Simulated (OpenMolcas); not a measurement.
# Run report: CH$_{5}$FOSi, single-point calculation (part 1 of 3)

The run: single-point calculation of CH$_{5}$FOSi, SMILES CO[SiH2]F. Method and program: CASSCF/ANO-RCC-VDZP, DKH2 (OpenMolcas 26.06).

The geometry comes from this level: PBE0-D4/def2-TZVP.

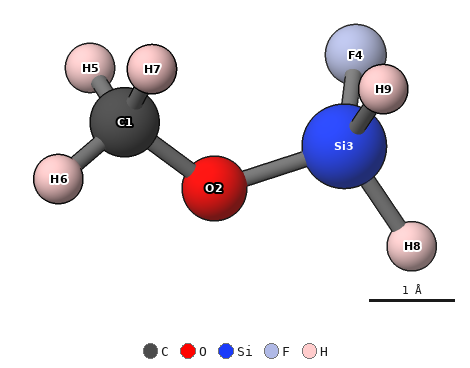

**Figure 1.** The structure as given in the input (ball-and-stick view, seen at a tilt; atoms are numbered from 1 in the order of the input). Bond lengths as drawn: C–H 1.09 to 1.10 Å, C–O 1.41 Å, F–Si 1.60 Å, H–Si 1.47 to 1.48 Å and O–Si 1.62 Å.

**Results in brief**

- outcome: converged
- total energy: −504.970118 hartree
- CASSCF energy: −504.970118 hartree
- basis functions: 85
- hardware: 1 thread of Intel Xeon @ 2.50GHz (Skylake/Cascade Lake), 176 GiB of memory available, shared host
- wall time: 18 s
- peak memory: 0.38 GiB

**Input**
```
* CH5FOSi CASSCF

&GATEWAY
  COORD=mol.xyz
  BASIS=ANO-RCC-MB
  GROUP=NoSym

&SEWARD

&RASSCF
  FILEORB=$CurrDir/step1.LocOrb
  ALTER=1
  1 17 21
  SPIN=1
  NACTEL=2 0 0
  INACTIVE=20
  RAS2=2
  ORBLISTING=Nothing
>>> COPY $Project.RunFile RUNFIL1
>>> COPY $Project.RasOrb INPORB

&GATEWAY
  COORD=mol.xyz
  BASIS=ANO-RCC-VDZP
  GROUP=NoSym
  RICD

&SEWARD
>>> COPY $Project.RunFile RUNFIL2

&EXPBAS

&RASSCF
  FILEORB=$Project.ExpOrb
  SPIN=1
  NACTEL=2 0 0
  INACTIVE=20
  RAS2=2
  ORBLISTING=Nothing
```

**File mol.xyz**
```
9

C     -0.280200     1.150700    -0.688400
O     -0.743600    -0.064200    -0.138000
Si     0.168900    -1.127700     0.679900
F      1.202000    -1.865200    -0.290100
H      0.189600     0.979000    -1.660800
H     -1.135900     1.813600    -0.823000
H      0.443400     1.643500    -0.029000
H     -0.748200    -2.141700     1.231900
H      0.992400    -0.434200     1.700300
```

Launched with:
```bash
export MOLCAS_MEM=1860
pymolcas step2.input > step2.log
```

**The program's output**
```
--- Start Module: gateway ---

                                              &GATEWAY

                       available to each process: 1.9 GB of memory, 1 thread

++    Symmetry information:
      ---------------------

                    Character Table for C1

                             E
                    a        1  x, y, xy, Rz, z, xz, Ry, yz, Rx, I
--

++    Basis set information:
      ----------------------

      Basis set label: C.ANO-RCC...2S1P.

      Electronic valence basis set:
      ------------------
      Associated Effective Charge   6.000000 au
      Associated Actual Charge      6.000000 au
      Nuclear Model: Point charge

      Shell  nPrim  nBasis  Cartesian Spherical Contaminant
         s      14       2        X
         p       9       1        X

      Basis set label: O.ANO-RCC...2S1P.

      Electronic valence basis set:
      ------------------
      Associated Effective Charge   8.000000 au
      Associated Actual Charge      8.000000 au
      Nuclear Model: Point charge

      Shell  nPrim  nBasis  Cartesian Spherical Contaminant
         s      14       2        X
         p       9       1        X

      Basis set label: SI.ANO-RCC...3S2P.

      Electronic valence basis set:
      ------------------
      Associated Effective Charge  14.000000 au
      Associated Actual Charge     14.000000 au
      Nuclear Model: Point charge

      Shell  nPrim  nBasis  Cartesian Spherical Contaminant
         s      17       3        X
         p      12       2        X

      Basis set label: F.ANO-RCC...2S1P.

      Electronic valence basis set:
      ------------------
      Associated Effective Charge   9.000000 au
      Associated Actual Charge      9.000000 au
      Nuclear Model: Point charge

      Shell  nPrim  nBasis  Cartesian Spherical Contaminant
         s      14       2        X
         p       9       1        X

      Basis set label: H.ANO-RCC...1S.

      Electronic valence basis set:
      ------------------
      Associated Effective Charge   1.000000 au
      Associated Actual Charge      1.000000 au
      Nuclear Model: Point charge

      Shell  nPrim  nBasis  Cartesian Spherical Contaminant
         s       8       1        X
--

++    Molecular structure info:
      -------------------------

                    ************************************************
                    **** Cartesian Coordinates / bohr, angstrom ****
                    ************************************************

     Center  Label                x              y              z                     x              y              z
        1      C1              -0.529501       2.174508      -1.300887             -0.280200       1.150700      -0.688400
        2      O2              -1.405200      -0.121320      -0.260782             -0.743600      -0.064200      -0.138000
        3      SI3              0.319175      -2.131044       1.284825              0.168900      -1.127700       0.679900
        4      F4               2.271451      -3.524717      -0.548210              1.202000      -1.865200      -0.290100
        5      H5               0.358292       1.850042      -3.138457              0.189600       0.979000      -1.660800
        6      H6              -2.146540       3.427207      -1.555245             -1.135900       1.813600      -0.823000
        7      H7               0.837905       3.105765      -0.054802              0.443400       1.643500      -0.029000
        8      H8              -1.413893      -4.047226       2.327954             -0.748200      -2.141700       1.231900
        9      H9               1.875364      -0.820519       3.213101              0.992400      -0.434200       1.700300

                    ***************************************
                    *    InterNuclear Distances / bohr    *
                    ***************************************

               1 C1            2 O2            3 SI3           4 F4            5 H5            6 H6
    1 C1       0.000000
    2 O2       2.668238        0.000000
    3 SI3      5.093519        3.066164        0.000000
    4 F4       6.394765        5.018315        3.018894        0.000000
    5 H5       2.066426        3.908604        5.951134        6.265588        0.000000
    6 H6       2.061254        3.849320        6.711177        8.298314        3.356813        0.000000
    7 H7       2.071175        3.935483        5.430272        6.801603        3.363896        3.355825
    8 H8       7.256763        4.702592        2.786287        4.703944        8.234079        8.454771
    9 H9       5.927028        4.828959        2.803115        4.649412        7.055189        7.546921

               7 H7            8 H8            9 H9
    7 H7       0.000000
    8 H8       7.868507        0.000000
    9 H9       5.212602        4.691944        0.000000

                    *******************************************
                    *    InterNuclear Distances / angstrom    *
                    *******************************************

               1 C1            2 O2            3 SI3           4 F4            5 H5            6 H6
    1 C1       0.000000
    2 O2       1.411971        0.000000
    3 SI3      2.695374        1.622544        0.000000
    4 F4       3.383964        2.655578        1.597530        0.000000
    5 H5       1.093506        2.068344        3.149205        3.315606        0.000000
    6 H6       1.090769        2.036973        3.551402        4.391279        1.776349        0.000000
    7 H7       1.096019        2.082568        2.873576        3.599253        1.780097        1.775826
    8 H8       3.840114        2.488504        1.474440        2.489220        4.357287        4.474072
    9 H9       3.136448        2.555375        1.483344        2.460363        3.733445        3.993659

               7 H7            8 H8            9 H9
    7 H7       0.000000
    8 H8       4.163835        0.000000
    9 H9       2.758390        2.482870        0.000000

                    **************************************
                    *    Valence Bond Angles / degree    *
                    **************************************
                          Atom centers                 Phi
                      2 O2       1 C1       5 H5       110.64
                      2 O2       1 C1       6 H6       108.27
                      2 O2       1 C1       7 H7       111.66
                      5 H5       1 C1       6 H6       108.83
                      5 H5       1 C1       7 H7       108.78
                      6 H6       1 C1       7 H7       108.60
                      8 H8       3 SI3      9 H9       114.16
--

            Nuclear Potential Energy            182.27197451 au

--- Stop Module: gateway /rc=_RC_ALL_IS_WELL_ ---

--- Start Module: seward ---

                                              &SEWARD

                       available to each process: 1.9 GB of memory, 1 thread

               SEWARD will generate:
                  Multipole Moment integrals up to order  2
                  Kinetic Energy integrals
                  Nuclear Attraction integrals (point charge)
                  One-Electron Hamiltonian integrals
                  Velocity integrals
                  Relativistic Douglas-Kroll-Hess integrals:
                    - Parametrization         : EXP
                    - DKH order of Hamiltonian: 2
                    - DKH order of Properties : 0
                         - multipole moment operators
                         - electric potential operators
                         - contact operators
                  Orbital angular momentum around (  0.2845  -1.2360   0.0818 )
                  Velocity quadrupole around (  0.2845  -1.2360   0.0818 )
                  Atomic mean-field integrals
                  Two-Electron Repulsion integrals

                   Integrals are discarded if absolute value <: 1.00E-14
                   Integral cutoff threshold is set to       <: 1.00E-16

            Nuclear Potential Energy            182.27197451 au

      Basis set specifications :
      Symmetry species         a
      Basis functions           29

--- Stop Module: seward /rc=_RC_ALL_IS_WELL_ ---
--- Module seward spent 3 seconds ---

--- Start Module: rasscf ---

                                              &RASSCF

                       available to each process: 1.9 GB of memory, 1 thread

      Header of the ONEINT file:
      --------------------------

      OrdInt status: non-squared

      Cartesian coordinates in angstrom:
      -----------------------------------------------------
      No.  Label        X            Y            Z
      -----------------------------------------------------
       1   C1        -0.28020000   1.15070000  -0.68840000
       2   O2        -0.74360000  -0.06420000  -0.13800000
       3   SI3        0.16890000  -1.12770000   0.67990000
       4   F4         1.20200000  -1.86520000  -0.29010000
       5   H5         0.18960000   0.97900000  -1.66080000
       6   H6        -1.13590000   1.81360000  -0.82300000
       7   H7         0.44340000   1.64350000  -0.02900000
       8   H8        -0.74820000  -2.14170000   1.23190000
       9   H9         0.99240000  -0.43420000   1.70030000
      -----------------------------------------------------
      Nuclear repulsion energy =  182.27197451

++    Wave function specifications:
      -----------------------------

      Number of closed shell electrons          40
      Number of electrons in active shells       2
      Max number of holes in RAS1 space          0
      Max nr of electrons in RAS3 space          0
      Number of inactive orbitals               20
      Number of active orbitals                  2
      Number of secondary orbitals               7
      Spin quantum number                      0.0
      State symmetry                             1
--

++    Orbital specifications:
      -----------------------

      Symmetry species                           1
                                                 a
      Frozen orbitals                            0
      Inactive orbitals                         20
      Active orbitals                            2
      RAS1 orbitals                              0
      RAS2 orbitals                              2
      RAS3 orbitals                              0
      Secondary orbitals                         7
      Deleted orbitals                           0
      Number of basis functions                 29
--

++    CI expansion specifications:
      ----------------------------

      Number of CSFs                             3
      Number of spin combinations                3
      Number of determinants                     4
      Number of root(s) required                 1
      Root chosen for geometry opt.              1
      CI root used                               1

      highest root included in the CI            1
      max. size of the explicit Hamiltonian      3
--

++    Optimization specifications:
      ----------------------------

      RASSCF algorithm: Conventional
      Maximum number of macro iterations       200
      Maximum number of SX iterations          100
      Threshold for RASSCF energy            1.000E-08
      Threshold for max MO rotation          1.000E-01
      Threshold for max BLB element          1.000E-04
      Level shift parameter                  5.000E-01
      Make Quasi-Newton update
--

      The MO-coefficients are taken from the file:
      step1.LocOrb
      Title:Localised orbitals

      Total molecular charge    0.00

      Molecular orbitals exchanged:
        In symmetry  1 :  17  21

      ************************************************************************************************************************
      *                                            Wave function control section                                             *
      ************************************************************************************************************************

                                         RASSCF iterations: Energy and convergence statistics
                                         ----------------------------------------------------

          iter iter root      energy       change     param      element    value   shift minimum  type update hh:mm:ss
 Nr of preliminary CI iterations:   1
        1   1    9    1  -504.58503023    0.00E+00   1.81E-01*   9  22 1 -4.69E-03*  0.00   0.00    SX    NO    0:00:00
        2   1    9    1  -504.58779586   -2.77E-03*  4.24E-02    9  22 1 -5.26E-03*  0.00   0.00    SX    NO    0:00:00
        3   1    9    1  -504.58808331   -2.87E-04*  2.39E-02    9  22 1 -3.11E-03*  0.00   0.00    SX    NO    0:00:00
        4   1    8    1  -504.58816534   -8.20E-05* -1.39E-02    9  22 1 -1.79E-03*  0.00   0.00    SX    NO    0:00:00
        5   1    8    1  -504.58818883   -2.35E-05* -1.38E-02    9  22 1 -8.40E-04*  0.00   2.03    LS   YES    0:00:00
        6   1    7    1  -504.58819903   -1.02E-05* -5.48E-03   17  22 1  4.26E-04*  0.00   1.24    QN   YES    0:00:00
        7   1    7    1  -504.58820078   -1.74E-06* -4.04E-03    9  22 1  2.68E-04*  0.00   1.60    QN   YES    0:00:00
        8   1    7    1  -504.58820163   -8.49E-07*  2.74E-03    9  22 1  1.42E-04*  0.00   1.41    QN   YES    0:00:00
        9   1    6    1  -504.58820189   -2.60E-07*  1.46E-03   17  22 1 -8.08E-05   0.00   1.40    QN   YES    0:00:00
       10   1    6    1  -504.58820196   -7.30E-08*  5.07E-04    9  22 1 -5.05E-05   0.00   1.35    QN   YES    0:00:00
       11   1    5    1  -504.58820197   -1.57E-08*  1.62E-04    9  22 1 -3.18E-05   0.00   1.27    QN   YES    0:00:00
       12   1    4    1  -504.58820198   -1.92E-09   3.63E-05    9  22 1 -7.92E-06   0.00   1.17    QN   YES    0:00:00
      Convergence after 12 iterations
       13   1    4    1  -504.58820198   -1.60E-10   3.63E-05   18  23 1 -1.93E-06   0.00   1.17    QN   YES    0:00:00

      ************************************************************************************************************************
                                                      Wave function printout:
                       occupation of active orbitals, and spin coupling of open shells (u,d: Spin up or down)
      ************************************************************************************************************************

      Note: transformation to natural orbitals
      has been made, which may change the order of the CSFs.

      printout of CI-coefficients larger than  0.05 for root  1
      energy=    -504.588202
      conf/sym  11     Coeff  Weight
             1  20   0.99657 0.99315
             3  02  -0.08277 0.00685

      Natural orbitals and occupation numbers for root  1
      sym 1:   1.986298   0.013702

      ************************************************************************************************************************
      *                                                    Final results                                                     *
      ************************************************************************************************************************

++    Final optimization conditions:
      ------------------------------

      Average CI energy                            -504.58820198
      RASSCF energy for state  1                   -504.58820198
      Super-CI energy                                -0.00000000
      RASSCF energy change                           -0.00000000
      Max change in MO coefficients               3.530E-05
      Max non-diagonal density matrix element     3.631E-05
      Maximum BLB matrix element                 -1.929E-06
      (orbital pair  18,  23 in symmetry   1)
      Norm of electronic gradient            4.796E-06
--

      Final state energy(ies):
      ------------------------

::    RASSCF root number  1 Total energy:   -504.58820198
      Von Neumann Entropy (Root   1) =  0.05911

      Mulliken population analysis for root number:  1
      -----------------------------------------------

++    Molecular charges:
      ------------------

      Mulliken charges per centre
      ---------------------------

                C1      O2      SI3     F4      H5      H6      H7      H8      H9
      Total    6.3090  8.6960 12.7423  9.5642  0.8313  0.8189  0.8490  1.0840  1.1054

      N-E     -0.3090 -0.6960  1.2577 -0.5642  0.1687  0.1811  0.1510 -0.0840 -0.1054

      Total electronic charge=   42.000000

      Total            charge=   -0.000000
--

      Expectation values of various properties for root number:  1
      -----------------------------------------------------------

++    Molecular properties:
      ---------------------
```
